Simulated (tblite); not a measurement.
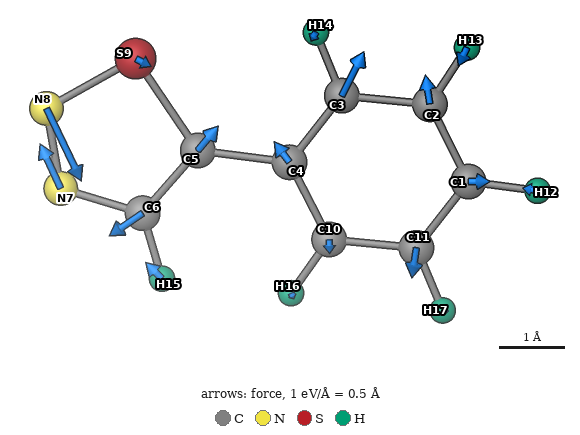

Starting geometry of C8H6N2S with the computed forces as blue arrows. Style: ball-and-stick. Shown from a free direction.

Level of theory: GFN2-xTB geometry optimisation, gas phase (tblite 0.8.0). 

Is this structure relaxed? If not, where do the atoms go?

Answer. It isn't relaxed: the largest force vector, on N8, is 2.59 eV/Å. The final displacements follow the starting forces only in part (cosine between the two patterns 0.31). After 32 geometry steps the energy has fallen by 0.248 eV. The atom that moves furthest after the best rigid fit is H15 (0.21 Å). By element the largest moves are H 0.21 Å, S 0.14 Å, N 0.10 Å, C 0.07 Å. Near-neighbour distances that change, for instance: N7–N8 1.307 → 1.257 Å, C5–C6 1.357 → 1.385 Å, C5–S9 1.754 → 1.727 Å, C3–C4 1.376 → 1.396 Å. Bond angles that change, for instance: C4–C5–C6 124.4° → 130.1°, C4–C5–S9 129.3° → 123.7°, C10–C11–H17 116.2° → 119.6°. The run took 0.26 s on 1 thread of Arm Neoverse V1, on a shared host.
